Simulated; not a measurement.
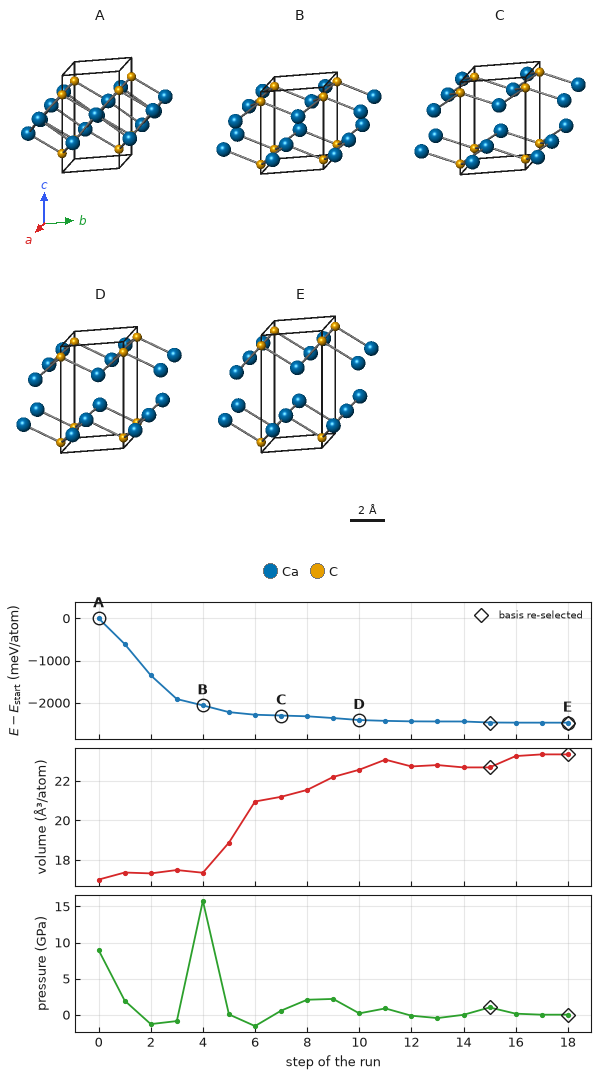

Frames of a relaxation of a crystal of CaC (a generated structure, set up in P-3m1) (coarse preliminary run), marked on the history of the run. The picture is a ball-and-stick view of the cell of the calculation, seen slightly off an axis.

These are results of DFT PBE, scalar-relativistic, plane waves, PAW, not measurements. Set-up: plane-wave cutoff 420 eV; k-point mesh 6 × 6 × 4; occupations gaussian; smearing width 0.1 eV; collinear spin; cell and atoms relaxed; force threshold 0.04 eV/Å; at most 70 steps.

What happens along the run?

Answer. The largest moves relative to the cell, 0.90 Å, are those of Ca atoms. By element the largest moves are Ca 0.90 Å, C 0.80 Å. The drawn cell changes as follows: a = b 3.612 → 3.853 Å (+6.7 %), c 6.019 → 7.264 Å (+20.7 %); the volume changes by +37.3 %. Near-neighbour distances that change, for instance: Ca–Ca 2.501 → 4.122 Å, C–C 2.377 → 1.272 Å, C–Ca 4.081 → 3.371 Å, C–Ca 2.373 → 2.557 Å. New near contacts form: C–C (2.38 → 1.27 Å). Near contacts open: Ca–Ca (2.50 → 4.12 Å). The space group stays P-3m1 (No. 164). The energy falls by 2470 meV per atom in 16 accepted moves (18 points after the start). The largest force component goes from 3.6 to 0.015 eV/Å. The pressure goes from 8.96 to 0.02 GPa. At 2 points the geometry stayed and the basis and grid were re-selected for the new cell (energy shift of 24.0 meV per atom at most each time). The program noted that the starting moments weren't kept. Energy changes below include the shifts from bases selected anew. From step 0 to 4: Ca atoms move most (0.56 Å), volume +2.0 %, energy −2061 meV per atom. From step 4 to 7: Ca atoms move most (0.26 Å), volume +22.2 %, energy −240 meV per atom. From step 7 to 10: Ca atoms move most (0.12 Å), volume +6.5 %, energy −107 meV per atom. From step 10 to 18: Ca atoms move most (0.09 Å), volume +3.4 %, energy −62.3 meV per atom.

| step | E − E(0), meV/atom | largest force component, eV/Å | pressure, GPa | volume, Å³/atom | note |
| --- | --- | --- | --- | --- | --- |
| 0 | 0.00 | 3.6356 | 8.96 | 17.006 |  |
| 1 | -608.69 | 3.3361 | 1.97 | 17.364 |  |
| 2 | -1349.30 | 5.1072 | -1.28 | 17.320 |  |
| 3 | -1910.81 | 5.2536 | -0.86 | 17.489 |  |
| 4 | -2061.11 | 9.7570 | 15.78 | 17.353 |  |
| 5 | -2220.65 | 3.3029 | 0.06 | 18.879 |  |
| 6 | -2282.30 | 0.2484 | -1.55 | 20.960 |  |
| 7 | -2300.88 | 0.3412 | 0.58 | 21.198 |  |
| 8 | -2319.34 | 0.5767 | 2.09 | 21.547 |  |
| 9 | -2360.80 | 0.8490 | 2.20 | 22.205 |  |
| 10 | -2408.09 | 0.8755 | 0.20 | 22.570 |  |
| 11 | -2427.21 | 1.9174 | 0.89 | 23.079 |  |
| 12 | -2439.14 | 0.3098 | -0.12 | 22.736 |  |
| 13 | -2441.66 | 0.0832 | -0.45 | 22.806 |  |
| 14 | -2442.20 | 0.0343 | 0.01 | 22.687 |  |
| 15 | -2466.18 | 0.2258 | 1.03 | 22.687 | same geometry, new basis |
| 16 | -2469.55 | 0.0773 | 0.16 | 23.261 |  |
| 17 | -2469.85 | 0.0147 | 0.02 | 23.347 |  |
| 18 | -2470.42 | 0.0147 | 0.02 | 23.347 | same geometry, new basis |

Timing: the PBE cell relaxation behind this (4 atoms in its input) took 1.7 min of wall time on one thread of Intel Xeon Platinum 8259CL (Skylake/Cascade Lake), with a peak memory of 0.44 GiB. Launch command: `dft run input.yaml --threads 1 --pin off --max-ram 2048MiB --backend cpu --events-out ev --progress --plain --runs-dir out`. The host was shared, and the program was a development build.
